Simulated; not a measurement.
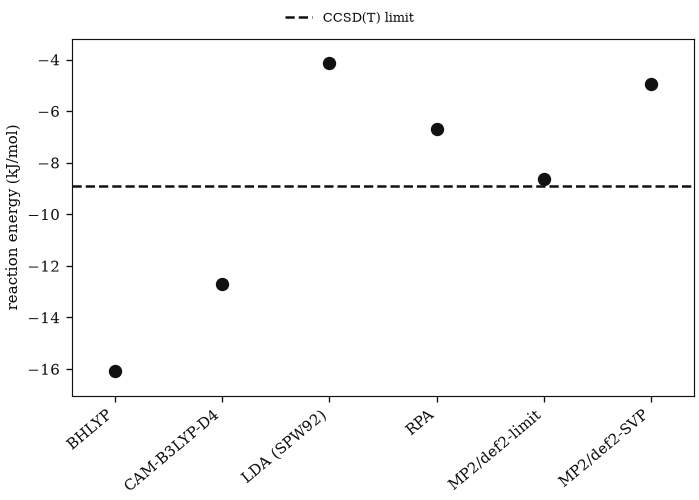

Electronic reaction energy of SiHBrF₂ (F[SiH](F)Br) + CH₉NOSi₂ (C[SiH](N)[SiH2]O) → SiNH₃BrF (N[SiH](F)Br) + CH₇FOSi₂ (C[SiH](F)[SiH2]O) (SMILES in brackets) at several levels (functionals in def2-TZVPP unless a basis is named), isolated molecules at PBE0-D4 triple-zeta geometries, minima by their frequencies, no zero-point or thermal terms. The line is frozen-core CCSD(T) at the basis limit (MP2 extrapolated from triple and quadruple zeta, plus CCSD(T) less MP2 in a smaller set). RPA holds a correlation term that converges slowly with the basis, so part of the distance to the limit is basis error. No dispersion term is added to BHLYP. The distance of MP2/def2-SVP to the limit includes basis error.

**What range do the values span, the line included?**

From −16.1 kJ/mol (BHLYP) to −4.1 kJ/mol (LDA (SPW92)).

**Give the values.**

```
         level  kJ/mol  less CCSD(T) limit
         BHLYP   −16.1                −7.2
  CAM-B3LYP-D4   −12.7                −3.8
   LDA (SPW92)    −4.1                 4.8
           RPA    −6.7                 2.2
MP2/def2-limit    −8.6                 0.3
  MP2/def2-SVP    −5.0                 4.0
 CCSD(T) limit    −8.9                 0.0
```

Note: no scalar relativity up to krypton; outer-core shells are correlated without core-valence functions, which makes the correlated values less sure; one conformer of each flexible molecule.
